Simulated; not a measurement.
```
CELL_PARAMETERS angstrom
4.06940 0.00000 0.00000
-2.03470 3.52420 0.00000
0.00000 0.00000 40.04737
ATOMIC_POSITIONS crystal
Sn 0.33333 0.66667 0.16667
Sn 0.00000 0.00000 0.50000
Sn 0.66667 0.33333 0.83333
Ge 0.66667 0.33333 0.08023
Ge 0.33333 0.66667 0.41356
Ge 0.00000 0.00000 0.74690
Ge 0.00000 0.00000 0.00000
Ge 0.66667 0.33333 0.33333
Ge 0.33333 0.66667 0.66667
Ge 0.00000 0.00000 0.25310
Ge 0.66667 0.33333 0.58644
Ge 0.33333 0.66667 0.91977
Se 0.33333 0.66667 0.04017
Se 0.00000 0.00000 0.37351
Se 0.66667 0.33333 0.70684
Se 0.33333 0.66667 0.29316
Se 0.00000 0.00000 0.62649
Se 0.66667 0.33333 0.95983
Se 0.66667 0.33333 0.21296
Se 0.33333 0.66667 0.54630
Se 0.00000 0.00000 0.87963
Se 0.00000 0.00000 0.12037
Se 0.66667 0.33333 0.45370
Se 0.33333 0.66667 0.78704
```

Space group R-3m; a structure generated by program, which may or may not match a known phase.

Theory: DFT PBE, scalar-relativistic, plane waves, PAW.

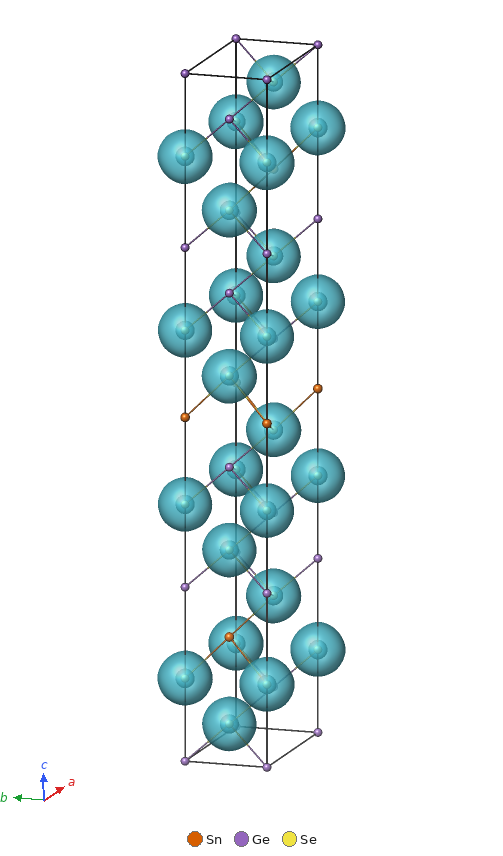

SnGe3Se4. Isosurface of the ELF at 0.55 (cyan), seen at an oblique angle. Core shells and regions of very low density are left out. Sticks mark near contacts.

Core electrons are frozen (PAW), and the valence fields are smoothed inside the atomic spheres.

**What do the ELF domains correspond to?**

At this value the surface marks out twelve regions wrapped around Se (the valence shell of each), counted in one cell of 24 atoms. Regions shared between cells count once.

Values along some short contacts:
Ge–Se (2.84 Å): the ELF is about 0.50 at the midpoint. Sn–Se (2.99 Å): the ELF is about 0.40 at the midpoint.

Run time: the PBE cell relaxation behind this (8 atoms in its input) took 5 min (wall time) on one thread of Intel Xeon 6975P-C (Granite Rapids), with a peak memory of 1.8 GiB. Command: `dft run input.yaml --threads 1 --pin off --max-ram 2560MiB --backend cpu --events-out ev --progress --plain --runs-dir out`. The host was shared with other jobs. The program was a development build.
